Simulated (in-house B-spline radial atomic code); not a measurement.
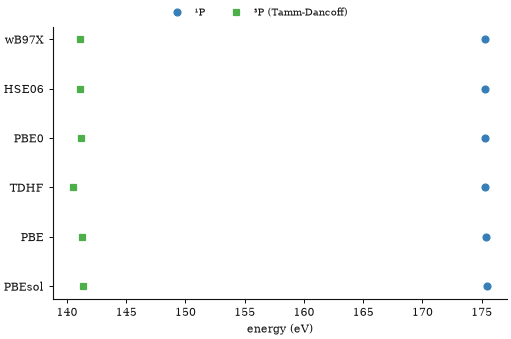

System: Mt⁴¹⁺ in [Xe] 4f14. All runs are linear response, non-relativistic, without spin-orbit coupling, computed with an in-house B-spline radial code. The plot shows the lowest ¹P (full response) and ³P (Tamm-Dancoff) excitations, 5p→5d, by HSE06, PBE, PBE0, PBEsol, TDHF and wB97X.

### How do the methods compare?

The ¹P energy runs from 175.2 eV (wB97X) to 175.4 eV (PBEsol), the ³P energy from 140.5 eV (TDHF) to 141.4 eV (PBEsol). The gap between the two (full singlet less Tamm-Dancoff triplet) is smallest for PBEsol (34.1 eV) and largest for TDHF (34.8 eV). Relativity, absent here, matters at this nuclear charge. Spin-orbit splitting, absent here, is large and would split and mix these terms.

Run times: 6 timed runs behind this took 4.3 to 6.4 s of wall time each (median 5.3 s), on one thread of Arm Neoverse N1. The hosts were shared, so the times are rough.
